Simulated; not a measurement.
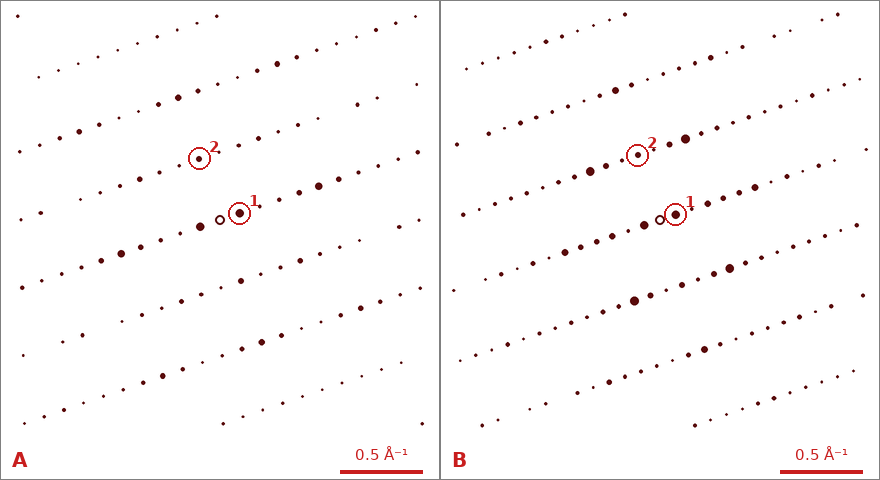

Kinematic electron diffraction patterns (300 kV, B = 0.5 Å², same scale) along [110] of the run's own cell, for the start and the end of one relaxation of CoCuCl with DFT, PAW plane waves, pbe, spin-orbit. k mesh 5×5×3. The start is a generated model structure, and the relaxation ends in the nearest stationary point of its symmetry, not necessarily the ground state. Spot 1 is 0 0 -1 and spot 2 is -1 1 0 in both.

Start structure:

```yaml
crystal:
  lattice:
    - [3.82038, 0.00000, 0.00000]
    - [0.00000, 3.36194, 0.00000]
    - [0.00000, 0.00000, 7.79358]
  atoms:
    - { symbol: Cu, position: [0.00000, 0.50000, 0.09700] }
    - { symbol: Cu, position: [0.50000, 0.00000, 0.90300] }
    - { symbol: Co, position: [0.00000, 0.00000, 0.91700] }
    - { symbol: Co, position: [0.50000, 0.50000, 0.08300] }
    - { symbol: Cl, position: [0.00000, 0.00000, 0.30500] }
    - { symbol: Cl, position: [0.50000, 0.50000, 0.69500] }
```

Question: Which pattern belongs to the start structure, and which to the relaxed one?

Answer: A is the start: its cell gives d(1) = 7.794 Å, d(2) = 2.524 Å and an angle of 90.0°. B is the relaxed structure, with d(1) = 9.722 Å (+24.7 %), d(2) = 2.378 Å (-5.8 %) and 90.0°.

Question: Name reflections whose intensity changes strongly on relaxation.

Answer: 1 -1 -7 comes into sight; 1 -1 -3 goes from 9.5 to 100 % of the strongest spot; 1 -1 2 goes from 3.1 to 20 % of the strongest spot; 0 0 3 goes from 5.1 to 27 % of the strongest spot.

Question: Summarise the relaxation behind the change.

Answer: The volume changed by +11.8 % to 18.65 Å³ an atom; with the mean shift removed, the atoms moved by up to 1.04 Å relative to the cell; the space group stayed Pmmn (No. 59); the free energy fell by 1400 meV an atom. Relaxed cell: a = 3.090 Å, b = 3.726 Å, c = 9.722 Å, α = 90.00°, β = 90.00°, γ = 90.00°.

The run behind this (6 atoms in its input) took 42 min on 2 threads of Arm Neoverse V1, with a peak memory of 1.1 GiB. Launch command: `dft run input.yaml --threads 2 --pin off --max-ram 2560MiB --backend cpu --events-out ev --progress --plain --runs-dir out`. The host was shared, and the program was a development build.
